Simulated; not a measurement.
**GeH₇NO₂Si: density, localisation and related maps**

The calculation's input:

```
crystal:
  periodic: [false, false, false]
  atoms:
    - { symbol: "N", position_ang: [-0.6205, 1.7549, 1.8889] }
    - { symbol: Ge, position_ang: [-0.5791, 0.5705, 0.4758] }
    - { symbol: O, position_ang: [0.8136, -0.4896, 0.7044] }
    - { symbol: Si, position_ang: [0.9051, -1.5904, -0.6001] }
    - { symbol: O, position_ang: [1.3242, -0.8152, -2.0563] }
    - { symbol: H, position_ang: [0.1937, 2.4013, 1.8195] }
    - { symbol: H, position_ang: [-1.4481, 2.4329, 1.6735] }
    - { symbol: H, position_ang: [-1.8376, -0.2538, 0.4525] }
    - { symbol: H, position_ang: [-0.4352, 1.3639, -0.8183] }
    - { symbol: H, position_ang: [-0.5024, -2.1956, -0.7484] }
    - { symbol: H, position_ang: [1.7674, -2.688, -0.287] }
    - { symbol: H, position_ang: [0.4959, -0.546, -2.4704] }
basis:
  gaussian: { orbitals: def2-SVP }
hamiltonian:
  xc: b3lyp
  dispersion: d4
relax:
  f_tol: 0.02
  max_steps: 50
output:
  orbitals: {}
```

Run with:

```sh
dft run input.yaml --threads 2 --pin off --max-ram 3072MiB --backend cpu --events-out ev --progress --plain --runs-dir out
```

The fields are those of the relaxed geometry.

The calculation used an electronic-structure code, RKS B3LYP-D4/def2-SVP.

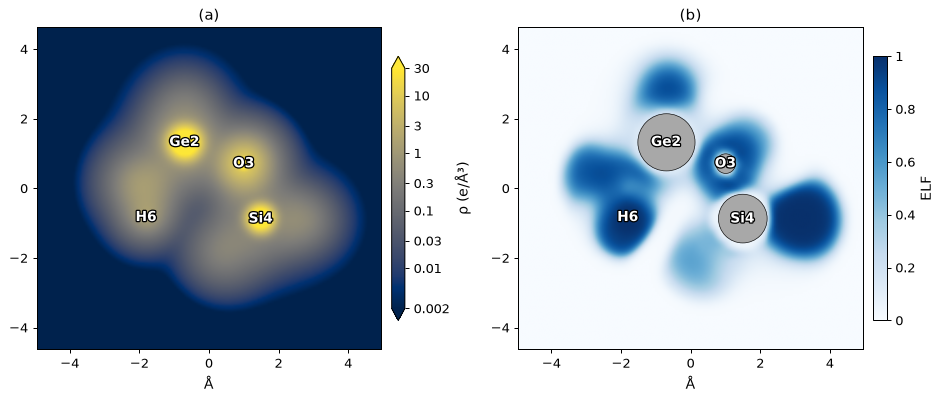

Figure 1. (a) electron density; (b) electron localisation function on the plane of atoms Ge2, O3 and Si4. Grey discs cover the atomic cores in the ELF map.

**Interpret the plot.**

- The plane passes through Ge, O, Si and H nuclei.
- Si–O (1.65 Å): ρ is about 1.1 e/Å³ halfway; the ELF peaks at about 0.90 between the atoms; a polar covalent bond.
- Ge–O (1.81 Å): ρ at the midpoint is about 0.86 e/Å³; the ELF peaks at about 0.85 in the valence shell of O, 0.6 Å from its nucleus, and is about 0.30 at the midpoint.
- The ELF also peaks beside N1 and O3, away from the bonds: lone-pair regions.

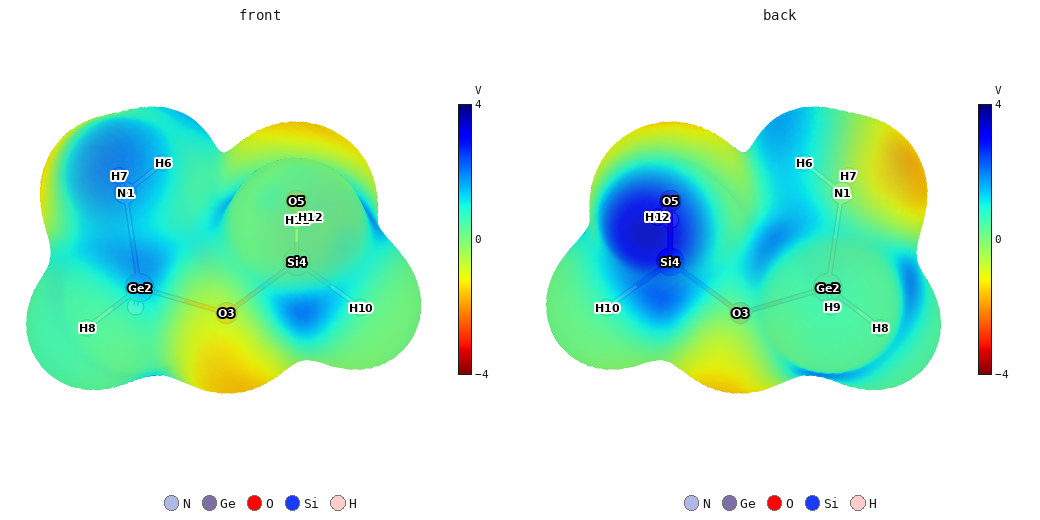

Figure 2. The molecular electrostatic potential painted on the density surface at 0.004 e/bohr³, seen from the front and from behind; the colour scale runs from red (negative) to blue (positive).

**Describe the electrostatic potential map.**

The most negative region (about −1.7 V) lies over N1, the most positive (about +3.3 V) over H12. N1 is a likely acceptor of a hydrogen bond.

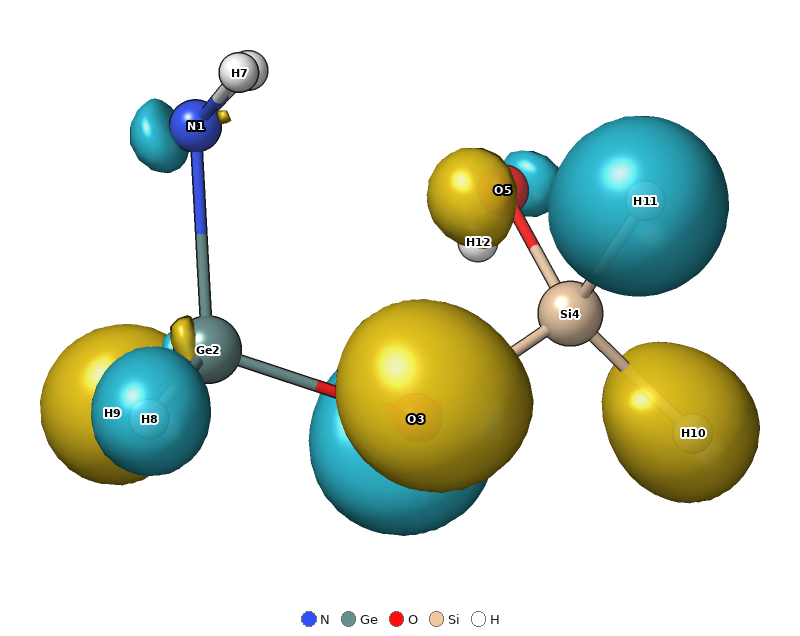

Figure 3. The HOMO−1 at ±0.15 Å⁻³ᐟ² (yellow and cyan are the two phases), seen at a tilt.

**Describe this orbital and give its energy.**

It lies mainly on O3 (about 45 %), Si4 (about 15 %), H11 (about 10 %), Ge2 (about 10 %), H9 (about 5 %) and H10 (about 5 %). Its energy is −8.03 eV.

Run time: the B3LYP-D4/def2-SVP relaxation behind this (12 atoms in its input) took 2.6 min (wall time) on 2 threads of Arm Neoverse V1, with a peak memory of 0.33 GiB. The host was shared, so the time is rough. The program was a development build.
